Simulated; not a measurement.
## Ga13Sb14H34 (charge +1): geometry relaxation (part 2 of 2)

Ga13Sb14H34 (Ga13Sb14 wurtzite other sphere), charge +1; RKS PBE-D4/def2-SVP.

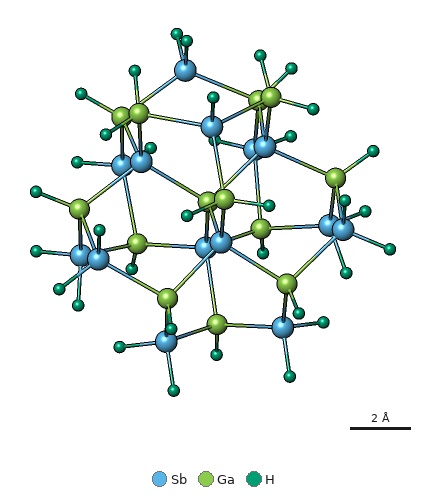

Fig. 1: The geometry at step 5 of the log (ball-and-stick view, seen at a tilt).

## What the program printed, continued
```
relax step   3: F+E_penalty+E_count = -772815.48880111 eV  Δ(F+E_penalty+E_count) = -3.644e-1 eV  max|allowed force component| = 2.061e-1 eV/Å  Δτ_max = 0.1335 Å  (22 SCF iters, accepted)
these checks for a lower state are left out or cut short: stability, starts, cluster_reference, orbital_swaps, neighbouring_geometries, increment
7122 factors; integrals over basis functions are off by at most 3.4e-1 eV
mean field -772809.29669638 eV, -28400.2178246366 hartree, gradient 4.6e-6 eV, S^2 0.000000; 0 other end points of the search recorded, 0 dependent functions left out
the calculation of the forces begins
reference -772809.29682534 eV, -28400.2178293757 hartree; 379, 379 occupied and 571, 571 virtual orbitals, 7122 factors
relax step   4: F+E_penalty+E_count = -772815.56197124 eV  Δ(F+E_penalty+E_count) = -7.317e-2 eV  max|allowed force component| = 2.243e-1 eV/Å  Δτ_max = 0.2000 Å  (21 SCF iters, accepted)
these checks for a lower state are left out or cut short: stability, starts, cluster_reference, orbital_swaps, neighbouring_geometries, increment
7122 factors; integrals over basis functions are off by at most 3.4e-1 eV
mean field -772809.37132343 eV, -28400.2205671303 hartree, gradient 2.1e-6 eV, S^2 0.000000; 0 other end points of the search recorded, 0 dependent functions left out
the calculation of the forces begins
reference -772809.37145250 eV, -28400.2205718732 hartree; 379, 379 occupied and 571, 571 virtual orbitals, 7122 factors
relax step   5: F+E_penalty+E_count = -772815.60967536 eV  Δ(F+E_penalty+E_count) = -4.770e-2 eV  max|allowed force component| = 6.205e-2 eV/Å  Δτ_max = 0.0571 Å  (21 SCF iters, accepted)
these checks for a lower state are left out or cut short: stability, starts, cluster_reference, orbital_swaps, neighbouring_geometries, increment
7122 factors; integrals over basis functions are off by at most 3.4e-1 eV
mean field -772809.37933061 eV, -28400.2208613886 hartree, gradient 1.2e-6 eV, S^2 0.000000; 0 other end points of the search recorded, 0 dependent functions left out
the calculation of the forces begins
reference -772809.37945991 eV, -28400.2208661401 hartree; 379, 379 occupied and 571, 571 virtual orbitals, 7122 factors
relax step   6: F+E_penalty+E_count = -772815.61317805 eV  Δ(F+E_penalty+E_count) = -3.503e-3 eV  max|allowed force component| = 3.825e-2 eV/Å  Δτ_max = 0.0272 Å  (23 SCF iters, accepted)
these checks for a lower state are left out or cut short: stability, starts, cluster_reference, orbital_swaps, neighbouring_geometries, increment
7122 factors; integrals over basis functions are off by at most 3.4e-1 eV
mean field evaluation 64: about -772809.3642 eV, gradient 1.5e0 eV
mean field -772809.38184097 eV, -28400.2209536425 hartree, gradient 1.3e-6 eV, S^2 0.000000; 0 other end points of the search recorded, 0 dependent functions left out
the calculation of the forces begins
reference -772809.38197025 eV, -28400.2209583937 hartree; 379, 379 occupied and 571, 571 virtual orbitals, 7122 factors
relax step   7: F+E_penalty+E_count = -772815.61541487 eV  Δ(F+E_penalty+E_count) = -2.237e-3 eV  max|allowed force component| = 1.327e-2 eV/Å  Δτ_max = 0.0368 Å  (22 SCF iters, accepted)
Total energy: -772815.61554415 eV, -28400.4500380092 hartree
Atom 0 at    -1.983182    -3.755640    -2.247558 Å, force    -0.000913    -0.001112    -0.002639 eV/Å
Atom 1 at    -2.039575    -3.874559     0.473499 Å, force     0.002748    -0.005054     0.000452 eV/Å
Atom 2 at    -4.177064    -2.405487     1.144391 Å, force     0.001485    -0.000298     0.000720 eV/Å
Atom 3 at    -4.244732     0.164016    -2.251734 Å, force    -0.000755    -0.000781    -0.003217 eV/Å
Atom 4 at    -4.375436     0.179198     0.469168 Å, force    -0.003359     0.002568     0.000640 eV/Å
Atom 5 at     1.985363    -3.755970    -2.244828 Å, force     0.001145    -0.000789    -0.003371 eV/Å
Atom 6 at     0.002152    -2.435849    -3.498214 Å, force    -0.000209     0.009611    -0.001679 eV/Å
Atom 7 at     2.035514    -3.875250     0.476517 Å, force    -0.002107    -0.005119    -0.000405 eV/Å
Atom 8 at    -0.002334    -2.438078     1.322650 Å, force     0.001074     0.004821     0.003393 eV/Å
Atom 9 at     0.008613    -2.599046     4.077470 Å, force     0.000580    -0.001972    -0.001831 eV/Å
Atom 10 at     0.000659    -0.002743    -2.431933 Å, force    -0.000042     0.000457    -0.013267 eV/Å
Atom 11 at    -2.103983     1.215961    -3.500125 Å, force     0.007910    -0.003774    -0.001560 eV/Å
Atom 12 at    -0.000245    -0.002701     0.250426 Å, force    -0.000044     0.000824     0.001954 eV/Å
Atom 13 at    -2.109762     1.216497     1.320510 Å, force     0.003578    -0.000551     0.000695 eV/Å
Atom 14 at    -0.000502     0.000306     4.665641 Å, force     0.000020     0.000333    -0.000592 eV/Å
Atom 15 at    -2.254822     1.293751     4.074699 Å, force    -0.000126     0.000935    -0.000713 eV/Å
Atom 16 at    -2.260129     3.594221    -2.247071 Å, force    -0.000816    -0.000046    -0.002523 eV/Å
Atom 17 at    -2.337849     3.699532     0.474260 Å, force    -0.004743     0.001160    -0.000114 eV/Å
Atom 18 at     4.173769    -2.408010     1.148948 Å, force    -0.001922     0.000793     0.001003 eV/Å
Atom 19 at     4.245144     0.161933    -2.247952 Å, force     0.000708    -0.000599    -0.003135 eV/Å
Atom 20 at     2.106495     1.214760    -3.499259 Å, force    -0.007359    -0.004941    -0.001002 eV/Å
Atom 21 at     4.374100     0.176418     0.473188 Å, force     0.003707     0.002487     0.000594 eV/Å
Atom 22 at     2.108734     1.216260     1.322105 Å, force    -0.003742    -0.000898     0.000513 eV/Å
Atom 23 at     2.249988     1.300738     4.076504 Å, force     0.000800     0.000205    -0.001271 eV/Å
Atom 24 at     2.259634     3.593388    -2.247288 Å, force     0.000226     0.000391    -0.002715 eV/Å
Atom 25 at     2.337745     3.698473     0.473833 Å, force     0.005098     0.001352     0.000373 eV/Å
Atom 26 at     0.000204     4.819133     1.148818 Å, force     0.000146    -0.001522     0.002367 eV/Å
Atom 27 at    -1.948816    -5.357432    -2.859375 Å, force     0.003120    -0.004706     0.005261 eV/Å
Atom 28 at    -3.472771    -3.309879    -2.972656 Å, force    -0.000628     0.002786    -0.001544 eV/Å
Atom 29 at    -2.181319    -5.392400     0.871331 Å, force     0.000473     0.000466     0.001819 eV/Å
Atom 30 at    -5.644910    -3.253881     0.886878 Å, force    -0.002138    -0.000965     0.002597 eV/Å
Atom 31 at    -4.190182    -2.410810     2.854545 Å, force    -0.000297    -0.000265    -0.000234 eV/Å
Atom 32 at    -4.614461    -1.346138    -2.977009 Å, force     0.003283    -0.002252    -0.001250 eV/Å
Atom 33 at    -5.609050     1.004100    -2.863166 Å, force    -0.003400     0.006349     0.005566 eV/Å
Atom 34 at    -5.758153     0.821446     0.866388 Å, force     0.000141    -0.000994     0.001963 eV/Å
Atom 35 at     1.950445    -5.357343    -2.857581 Å, force    -0.003340    -0.005434     0.005190 eV/Å
Atom 36 at     3.476225    -3.311203    -2.968113 Å, force    -0.000268     0.002792    -0.001022 eV/Å
Atom 37 at     0.003016    -2.577132    -5.065421 Å, force    -0.000214     0.006962    -0.004667 eV/Å
Atom 38 at     2.176544    -5.393232     0.874188 Å, force    -0.000764     0.000500     0.001599 eV/Å
Atom 39 at    -1.387593    -3.283492     4.364350 Å, force    -0.001841    -0.001448     0.000231 eV/Å
Atom 40 at     1.415672    -3.267835     4.349872 Å, force     0.001132    -0.001239     0.000594 eV/Å
Atom 41 at    -2.223313     1.288094    -5.067534 Å, force     0.005597    -0.003515    -0.004358 eV/Å
Atom 42 at    -0.001581     0.000943     6.386120 Å, force     0.000120    -0.000044    -0.001116 eV/Å
Atom 43 at    -3.538719     0.413283     4.352236 Å, force    -0.002593    -0.001116     0.000131 eV/Å
Atom 44 at    -2.145605     2.845877     4.356772 Å, force    -0.000384     0.002028     0.000520 eV/Å
Atom 45 at    -3.670950     4.355579    -2.856280 Å, force    -0.006137     0.000092     0.005312 eV/Å
Atom 46 at    -1.138260     4.669964    -2.973340 Å, force     0.003081    -0.000951    -0.001918 eV/Å
Atom 47 at    -3.584728     4.576898     0.871388 Å, force     0.000514     0.000490     0.001536 eV/Å
Atom 48 at     5.640637    -3.257270     0.888680 Å, force     0.001850    -0.000702     0.003444 eV/Å
Atom 49 at     4.188577    -2.414098     2.859064 Å, force     0.000179    -0.000586    -0.000675 eV/Å
Atom 50 at     4.615429    -1.347794    -2.973825 Å, force    -0.003029    -0.002195    -0.001235 eV/Å
Atom 51 at     5.610443     1.002011    -2.857199 Å, force     0.003473     0.006411     0.005374 eV/Å
Atom 52 at     2.227141     1.285226    -5.066624 Å, force    -0.005496    -0.003204    -0.004412 eV/Å
Atom 53 at     5.757160     0.818023     0.870421 Å, force    -0.000504    -0.001152     0.002119 eV/Å
Atom 54 at     3.536606     0.425263     4.357354 Å, force     0.002061    -0.000440     0.000450 eV/Å
Atom 55 at     2.135651     2.853288     4.354252 Å, force     0.000201     0.002573     0.000404 eV/Å
Atom 56 at     1.131635     4.664165    -2.971350 Å, force    -0.002661    -0.000640    -0.001882 eV/Å
Atom 57 at     3.666150     4.360922    -2.858654 Å, force     0.005735     0.000045     0.004978 eV/Å
Atom 58 at     3.584806     4.575678     0.870751 Å, force    -0.000304     0.000413     0.001631 eV/Å
Atom 59 at     0.000393     4.834173     2.859020 Å, force    -0.000046    -0.000382    -0.001527 eV/Å
Atom 60 at     0.000479     6.514356     0.890153 Å, force    -0.000007     0.001843     0.002448 eV/Å
Dipole moment:    -0.001323     0.000525    -1.934259 e Å
Checks for a lower state left out: stability, starts, cluster_reference, orbital_swaps, neighbouring_geometries, increment
```

## Results in brief

| quantity | value |
| --- | --- |
| outcome | converged |
| total energy | −772815.6155 eV |
| mean-field energy | −772809.3820 eV |
| dispersion energy | −6.2336 eV |
| HOMO | −7.70 eV |
| LUMO | −5.40 eV |
| largest force (length of the vector) at the end | 0.013 eV/Å |
| hardware | 10 CPU threads and a GPU, shared host |
| wall time | 44 s (CPU time 3.1 min) |
| peak memory | 2 GiB |

Hardware: one NVIDIA H100 GPU, with 10 threads of AMD EPYC 7R13. The machine was shared, and the program was a development build.
